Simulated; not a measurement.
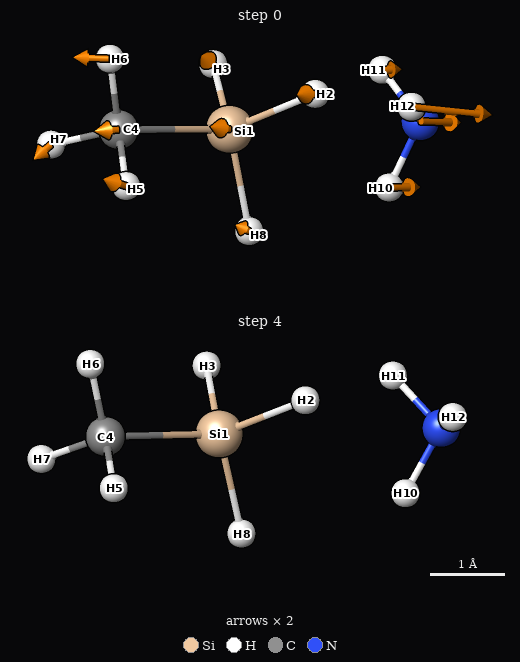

The structure of CH9NSi before (top) and after (bottom) a relaxation, at one scale. The orange arrows give the displacements, 2 times their true length.

Style: ball-and-stick. Shown at a tilt.

The run was meant to prepare an end point of a later path (reaction) calculation, from a guessed geometry; whether the relaxed structure still is that end point isn't judged here.

Method: RKS PBE0/6-31G* in the program. Settings: no spin polarisation; force threshold 0.03 eV/Å; at most 50 steps.

Summarise the run.

The atom that moves furthest after the best rigid fit is an H atom (0.65 Å). By element the largest moves are H 0.65 Å, N 0.41 Å, Si 0.21 Å, C 0.20 Å. Among the contacts that change: H–Si 1.471 → 1.492 Å, H–N 1.033 → 1.017 Å. The energy falls by 0.187 eV in 4 geometry steps. Largest force component: 0.75 eV/Å at the start, 0.026 eV/Å at the end.

Timing: the PBE0/6-31G* relaxation behind this (12 atoms in its input) took 7.7 s (wall time) on one thread of AMD EPYC 9R45 (Zen 5), with a peak memory of 0.15 GiB. The host was shared, and the program was a development build.
